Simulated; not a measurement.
# C5H10O2 (methyl butyrate): levels of theory compared

Aim: a comparison of 6 runs (HF/STO-3G, B3LYP/6-31G*, SVWN5/6-31G*, revPBE/6-31G*, CCSD/6-31G*) of C5H10O2 (methyl butyrate). 

Program for the calculation: unnamed code.

35 further runs of the same task are left out: 35 set aside as unsound or not needed. Runs told in other sessions of the task aren't counted.

## 1. The system as given

C5H10O2 has 17 atoms, charge 0, and is taken as a singlet. SMILES: `CCCC(=O)OC`. One bond was lengthened or shortened from a relaxed shape.

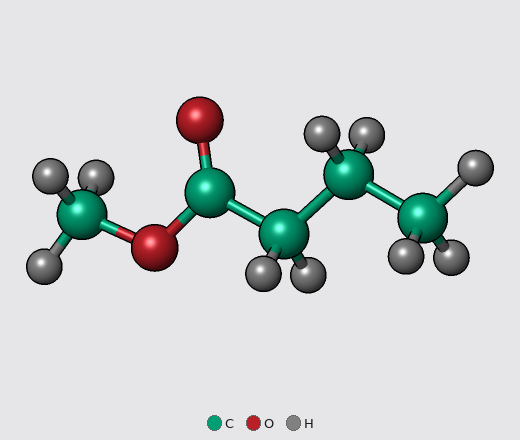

The structure, seen from a chosen angle (carbon teal, oxygen red, hydrogen grey).

## 2. The energy at HF/STO-3G (run 1)

Input file in.yaml:

```yaml
crystal:
  periodic: [false, false, false]
  atoms:
    - {symbol: C, position_ang: [-1.211911, -0.690643, 2.389382]}
    - {symbol: C, position_ang: [-0.347551, 0.109687, 1.431562]}
    - {symbol: C, position_ang: [-0.353731, -0.474603, 0.032942]}
    - {symbol: C, position_ang: [0.494249, 0.295317, -0.939488]}
    - {symbol: O, position_ang: [1.133569, 1.280667, -0.686618]}
    - {symbol: O, position_ang: [0.453699, -0.261303, -2.159248]}
    - {symbol: C, position_ang: [1.228489, 0.398497, -3.153848]}
    - {symbol: H, position_ang: [-2.253351, -0.719743, 2.056232]}
    - {symbol: H, position_ang: [-0.864111, -1.724523, 2.470262]}
    - {symbol: H, position_ang: [-1.195040, -0.192400, 3.541880]}
    - {symbol: H, position_ang: [-0.690461, 1.146907, 1.387852]}
    - {symbol: H, position_ang: [0.682039, 0.153827, 1.796672]}
    - {symbol: H, position_ang: [-1.369741, -0.518233, -0.374858]}
    - {symbol: H, position_ang: [0.000949, -1.511283, 0.033972]}
    - {symbol: H, position_ang: [1.086489, -0.171773, -4.069308]}
    - {symbol: H, position_ang: [0.888249, 1.426317, -3.288708]}
    - {symbol: H, position_ang: [2.282949, 0.413417, -2.874068]}
basis:
  gaussian: {orbitals: STO-3G}
hamiltonian: {xc: hf}
accuracy: high
output: {orbitals: {seedname: orbitals}}
```

Started as:

```sh
$ dft run in.yaml --threads 1 --pin off --max-ram 3480MiB --events-out events.jsonl --progress --plain --runs-dir runs
```

The program printed:

```text
Warning: RAYON_NUM_THREADS=1 ignored (pool sized by the plan → 1); use --threads N
Functional definition: HF
  name "HF"
  exchange = exact_x
  correlation = 0
999 factors; integrals over basis functions are off by at most 5.5e-9 eV
mean field evaluation 1: about -9260.7524 eV, gradient 3.9e1 eV
mean field evaluation 2: about -9261.1778 eV, gradient 3.9e1 eV
mean field evaluation 4: about -9266.1240 eV, gradient 3.4e0 eV
mean field evaluation 8: about -9266.1908 eV, gradient 1.5e-1 eV
mean field -9266.19091654 eV, -340.5262353331 hartree, gradient 1.4e-8 eV, S^2 0.000000; 0 other end points of the search recorded, 0 dependent functions left out
reference -9266.19091654 eV, -340.5262353331 hartree; 28, 28 occupied and 17, 17 virtual orbitals, 999 factors
Total energy: -9266.19091654 eV, -340.5262353331 hartree
```

Run time: 0.85 s. Hardware: 1 thread of Arm Neoverse V2, shared host; peak memory 0.1 GiB.

## 3. A single-point energy at B3LYP/6-31G(d) (spherical functions) (run 2)

Input file job.yaml:

```yaml
crystal:
  periodic: [false, false, false]
  atoms:
    - symbol: C
      position_ang: [-1.211911, -0.690643, 2.389382]
    - symbol: C
      position_ang: [-0.347551, 0.109687, 1.431562]
    - symbol: C
      position_ang: [-0.353731, -0.474603, 0.032942]
    - symbol: C
      position_ang: [0.494249, 0.295317, -0.939488]
    - symbol: O
      position_ang: [1.133569, 1.280667, -0.686618]
    - symbol: O
      position_ang: [0.453699, -0.261303, -2.159248]
    - symbol: C
      position_ang: [1.228489, 0.398497, -3.153848]
    - symbol: H
      position_ang: [-2.253351, -0.719743, 2.056232]
    - symbol: H
      position_ang: [-0.864111, -1.724523, 2.470262]
    - symbol: H
      position_ang: [-1.195040, -0.192400, 3.541880]
    - symbol: H
      position_ang: [-0.690461, 1.146907, 1.387852]
    - symbol: H
      position_ang: [0.682039, 0.153827, 1.796672]
    - symbol: H
      position_ang: [-1.369741, -0.518233, -0.374858]
    - symbol: H
      position_ang: [0.000949, -1.511283, 0.033972]
    - symbol: H
      position_ang: [1.086489, -0.171773, -4.069308]
    - symbol: H
      position_ang: [0.888249, 1.426317, -3.288708]
    - symbol: H
      position_ang: [2.282949, 0.413417, -2.874068]
basis:
  gaussian: {orbitals: 6-31G_st_-spherical.json}
hamiltonian: {xc: {name: B3LYP}}
accuracy: high
output: {orbitals: {seedname: orbitals}}
```

The basis set 6-31G* is read from a file made from the Basis Set Exchange's data (not shown).

Started as:

```sh
$ dft run job.yaml --threads 1 --pin off --max-ram 3480MiB --events-out events.jsonl --progress --plain --runs-dir runs
```

The program printed:

```text
Warning: RAYON_NUM_THREADS=1 ignored (pool sized by the plan → 1); use --threads N
Functional definition: B3LYP
  name "B3LYP"
  parameter a0 = 0.2
  parameter ax = 0.72
  parameter ac = 0.81
  exchange = (1 - a0 - ax)*slater_x + ax*b88_x + a0*exact_x
  correlation = (1 - ac)*vwn_rpa_c + ac*lyp_c
2997 factors; integrals over basis functions are off by at most 1.8e-8 eV
mean field evaluation 1: about -9432.0062 eV, gradient 6.8e1 eV
mean field evaluation 2: about -9423.6853 eV, gradient 9.5e1 eV
mean field evaluation 4: about -9441.8665 eV, gradient 4.8e0 eV
mean field evaluation 8: about -9442.3054 eV, gradient 1.2e0 eV
mean field evaluation 16: about -9442.3090 eV, gradient 3.5e-4 eV
mean field -9442.30899359 eV, -346.9984552877 hartree, gradient 8.8e-8 eV, S^2 0.000000; 0 other end points of the search recorded, 0 dependent functions left out
reference -9442.30903639 eV, -346.9984568603 hartree; 28, 28 occupied and 90, 90 virtual orbitals, 2997 factors
Total energy: -9442.30903639 eV, -346.9984568603 hartree
```

Wall time 19 s (1 thread of Arm Neoverse V2, shared host); peak memory 0.53 GiB.

Runs 3 to 5 aren't shown in full; the table further down has their settings and results.

## 4. A single-point energy at CCSD/6-31G(d) (spherical functions) (run 6)

in.yaml, as its differences from that of step 2:

```diff
@@ -21,5 +21,9 @@
 basis:
-  gaussian: {orbitals: STO-3G}
-hamiltonian: {xc: hf}
+  gaussian:
+    orbitals: 6-31G_st_-spherical.json
+scf:
+  omitted_lower_state_checks: [cluster_reference, increment]
 accuracy: high
-output: {orbitals: {seedname: orbitals}}
+correlation:
+  method: ccsd
+  frozen_orbitals: {C: 1, H: 0, O: 1}
```

The basis set 6-31G* is read from a file made from the Basis Set Exchange's data (not shown).

Started as:

```sh
$ dft run in.yaml --threads 1 --pin off --max-ram 3480MiB --events-out events.jsonl --progress --plain --runs-dir runs
```

The program printed (excerpt; [...] marks lines left out):

```text
Warning: RAYON_NUM_THREADS=1 ignored (pool sized by the plan → 1); use --threads N
[... 2 set-up lines as earlier in the session ...]
[...]
2997 factors; integrals over basis functions are off by at most 1.8e-8 eV
[...]
mean field -9384.93236933 eV, -344.8899032373 hartree, gradient 2.1e-8 eV, S^2 0.000000; 0 other end points of the search recorded, 0 dependent functions left out
7 core orbitals not correlated: weight in the atoms' cores, before any rotation towards them, 1.000 or more for the frozen orbitals, at most 0.000 for the correlated occupied ones
reference -9384.93236933 eV, -344.8899032373 hartree; 21, 21 occupied and 90, 90 virtual orbitals, 2997 factors
second order -26.91594594 eV of doubles, -0.00000000 eV of singles
cycle   1  -27.58285507 eV  change   -6.7e-1 eV  update   1.3e-1
[...]
cycle  21  -28.56292647 eV  change  -1.0e-10 eV  update   1.8e-9
Total energy: -9413.49529581 eV, -345.9395714246 hartree
Checks for a lower state left out: cluster_reference, increment
```

It took 1.7 min on 1 thread of Arm Neoverse V2, shared host; peak memory 1.4 GiB.

## 5. Overview of the runs

| run | level | Cartesian functions | frozen core orbitals | energy (Eh) | HOMO energy (eV) | LUMO energy (eV) | HOMO–LUMO gap (eV) | wall time |
| --- | --- | --- | --- | --- | --- | --- | --- | --- |
| 1 | HF/STO-3G | no | – | -340.526235 | -9.11 | 8.76 | 17.87 | 0.85 s |
| 2 | B3LYP/6-31G* (spherical functions) | no | – | -346.998457 | -7.32 | 0.54 | 7.86 | 19 s |
| 3 | SVWN5/6-31G* (spherical functions) | no | – | -344.070330 | -6.05 | -0.53 | 5.52 | 11 s |
| 4 | revPBE/6-31G* (spherical functions) | no | – | -346.886788 | -5.81 | -0.23 | 5.57 | 14 s |
| 5 | B3LYP/6-31G* (Cartesian functions) | yes | – | -347.004473 | -7.33 | 0.53 | 7.87 | 20 s |
| 6 | CCSD/6-31G* (spherical functions) | no | 7 | -345.939571 | – | – | – | 1.7 min |

## 6. Outcome

```
                                          quantity          value
                               run 6: total energy  -345.93957 Eh
run 6: correlation energy (7 core orbitals frozen)    -1049.7 mEh
                              run 6: T1 diagnostic          0.013
```

**Reading.** Over runs 1, 2, 3, 4, 5 the HOMO–LUMO gap runs from 5.52 eV (SVWN5/6-31G*) to 17.87 eV (HF/STO-3G). The two ends differ in method and basis. Totals of different functionals can't be ranked against each other. In run 1 the basis is minimal, so the values are rough. All runs together took 2.8 min, the longest 1.7 min.
